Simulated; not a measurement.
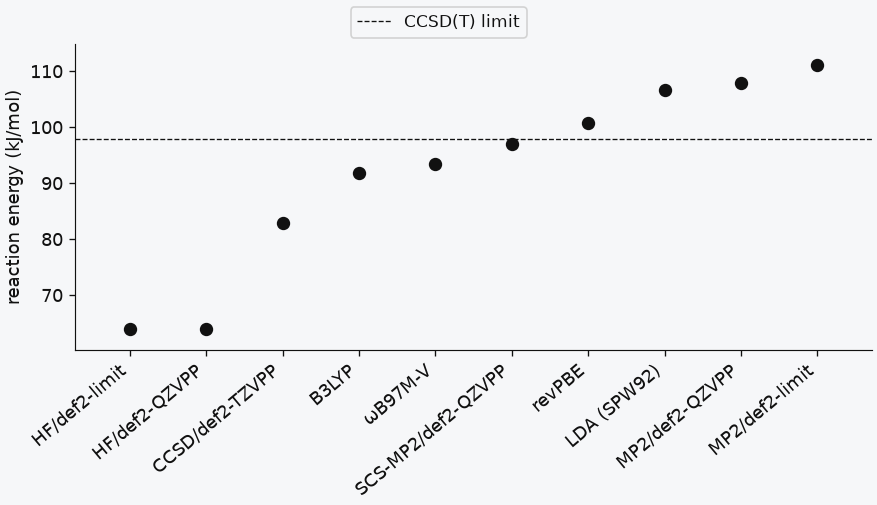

Electronic reaction energy of GeHSCl ([SH][Ge][Cl]) [singlet] + H₂ ([H][H]) → GeHCl ([Cl][GeH]) [singlet] + H₂S (S) (SMILES in brackets) at several levels (functionals in def2-TZVPP unless a basis is named), isolated molecules at PBE0-D4 triple-zeta geometries, minima by their frequencies, no zero-point or thermal terms. The line is frozen-core CCSD(T) at the basis limit (MP2 extrapolated from triple and quadruple zeta, plus CCSD(T) less MP2 in a smaller set). No dispersion term is added to B3LYP and revPBE. The distance of CCSD/def2-TZVPP, SCS-MP2/def2-QZVPP and MP2/def2-QZVPP to the limit includes basis error. The limit lies 6.6 kJ/mol from CCSD(T)/def2-TZVPP, so the line itself is uncertain by a part of that.

Question: What do zero-point energy and temperature add?

Answer: Zero-point change 4.0 kJ/mol; at 298.15 K and 1 bar the CCSD(T) limit plus thermal terms gives an enthalpy of reaction of 99.6 and a free energy of 90.1 kJ/mol (harmonic PBE0-D4 modes, ideal gas).

Question: Which level comes closest to the line (CCSD(T) limit), and which misses most?

Answer: Closest SCS-MP2/def2-QZVPP (97.0 kJ/mol), against 97.9 kJ/mol; farthest HF/def2-limit (63.9 kJ/mol).

Known limits of this run: no scalar relativity up to krypton; outer-core shells are correlated without core-valence functions, which makes the correlated values less sure.
